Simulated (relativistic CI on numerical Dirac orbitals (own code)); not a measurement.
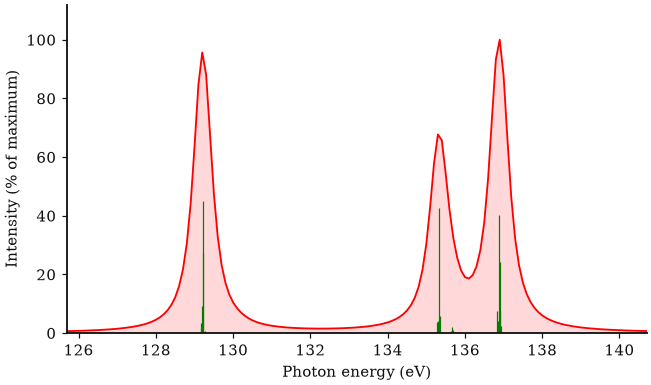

N₄,₅ X-ray absorption of Ce³⁺ (cerium, Z = 58), [Xe] 4f, in a field of D4h symmetry with B20 = 780, B40 = 30, B44 = 950, B60 = −60, B64 = 490 cm⁻¹ (Wybourne parameters). Sticks are the strongest transitions, on a scale of their own. Multiplet model: relativistic Dirac–Coulomb–Breit theory, one configuration a step, Slater integrals scaled by 1, 300 K, Voigt broadening (Lorentzian 0.5 eV, Gaussian 0.2 eV full widths), computed with a radial Dirac CI code.

Give the peaks, the centroid and the ground-state spin.

Answer. The main maxima lie at 129.2 eV (96), 135.3 eV (68) and 136.9 eV (100), heights in % of the largest; the centroid is at 133.5 eV. The ground state has S = 0.50.

Caveat: free-ion energies, so absolute edge positions are off by a few eV from solids; core and valence shell share one n, so the strongest features autoionise and are far broader and can lie several eV off in experiment.
